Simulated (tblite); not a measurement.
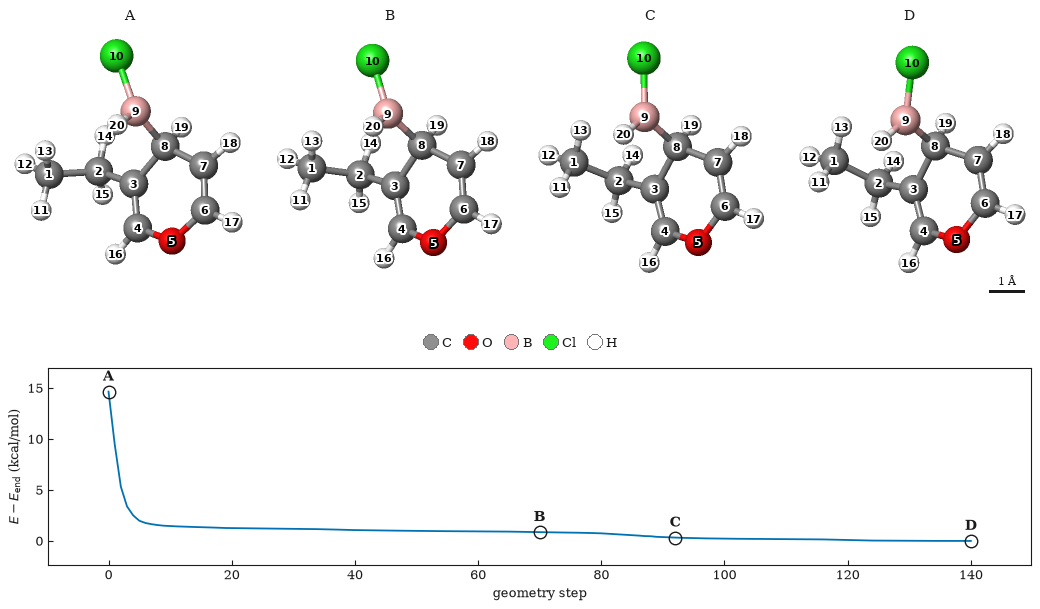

Frames of a relaxation of C₇H₁₀BClO, marked on the history of the run. A ball-and-stick model, seen from a free direction.

Theory: tblite 0.8.0, GFN2-xTB geometry optimisation, gas phase. 

> Describe the path.

The largest move after the best rigid fit is that of Cl10, 1.25 Å. By element the largest moves are Cl 1.25 Å, H 1.00 Å, C 0.44 Å, B 0.43 Å, O 0.17 Å. Some distances before and after: B9–Cl10 1.843 → 1.694 Å, O5–C6 1.394 → 1.360 Å, C1–H13 1.119 → 1.088 Å, C4–O5 1.399 → 1.374 Å. Among the angles between lasting bonds that change: O5–C6–H17 120.0° → 111.3°, O5–C4–H16 118.9° → 110.8°, C4–O5–C6 122.6° → 115.0°. Among other motions, torsion angles change about C2–C3 by about 40°. Over 140 geometry steps the energy falls by 14.6 kcal/mol. From step 0 to 70: H atoms move most (0.35 Å), energy −13.8 kcal/mol. From step 70 to 92: Cl10 moves most (0.60 Å), energy −0.54 kcal/mol. From step 92 to 140: Cl10 moves most (0.57 Å), energy −0.32 kcal/mol.

```tsv
step	E − E(0), kcal/mol
0	0.00
1	-5.15
2	-9.32
3	-11.25
4	-12.14
5	-12.66
6	-12.88
7	-13.00
8	-13.09
9	-13.15
10	-13.19
17	-13.33
24	-13.41
31	-13.45
37	-13.53
44	-13.61
51	-13.66
58	-13.69
65	-13.73
72	-13.80
78	-13.86
85	-14.08
92	-14.32
99	-14.41
106	-14.45
113	-14.47
119	-14.54
126	-14.61
133	-14.64
140	-14.64
```

The GFN2-xTB geometry optimisation behind this (20 atoms in its input) needed 1.1 s of wall time on one thread of Arm Neoverse V2, with a peak memory of 0.18 GiB. The host was shared with other jobs, which can slow a run.
